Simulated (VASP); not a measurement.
Sn₃SO₂

```
CELL_PARAMETERS angstrom
6.43493 0.00000 0.00000
-3.21747 5.57282 0.00000
0.00000 0.00000 3.56200
ATOMIC_POSITIONS crystal
Sn 0.50000 0.00000 0.50000
Sn 0.00000 0.50000 0.50000
Sn 0.50000 0.50000 0.50000
S 0.00000 0.00000 0.00000
O 0.66667 0.33333 0.00000
O 0.33333 0.66667 0.00000
```

Space group P6/mmm; a cell that goes back to a database of computed crystals (as listed there, or changed since), not necessarily the ambient phase; a generated structure, not necessarily the stable one; computed pressure about −6 GPa in this cell.

These are results of Kohn-Sham DFT of a periodic cell, r2SCAN, VASP PAW PBE potentials, gw (VASP), not measurements.

**What can the converged valence pseudo-density and electron localisation function tell about the bonding?**

Sn–O (2.57 Å): ρ at the midpoint is about 0.25 e/Å³; the ELF is about 0.15 at the midpoint: no localised pair shows between them.
S–S (3.56 Å): ρ is about 0.07 e/Å³ halfway; the ELF is about 0.05 at the midpoint; no localised pair shows between them.
S–O (3.72 Å): ρ at the midpoint is about 0.05 e/Å³; the ELF is about 0.05 at the midpoint (no localised pair shows between them).

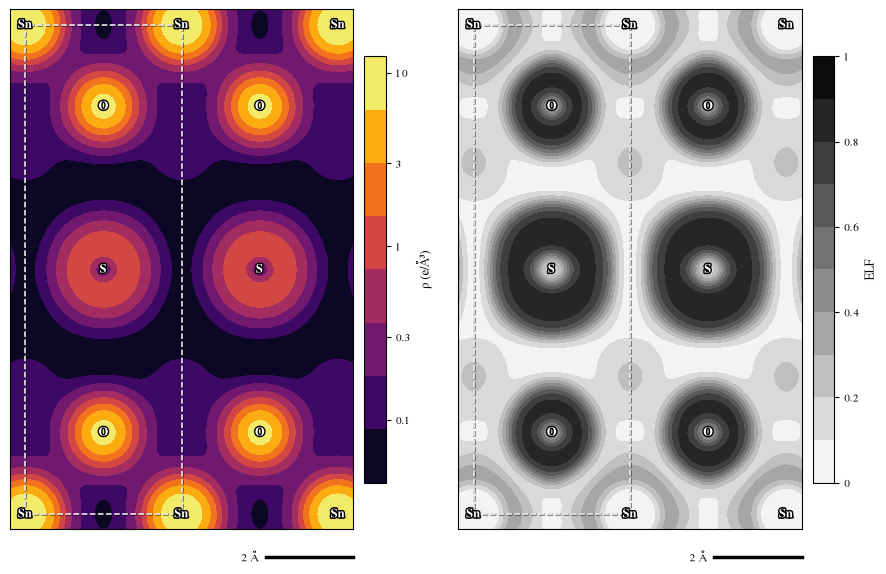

Computed valence pseudo-density and electron localisation function on the (110) plane of the conventional cell, in this order. 

In a PAW calculation such maps are meaningful between the atoms, not at the nuclei.

Run time: the VASP run behind this (6 atoms in its input) took 31 min of wall time on one MPI rank of Intel Xeon Platinum 8175M (Skylake/Cascade Lake). The command was `mpirun -np 1 vasp_std > vasp.out`. The host was shared with other jobs, which can slow a run.
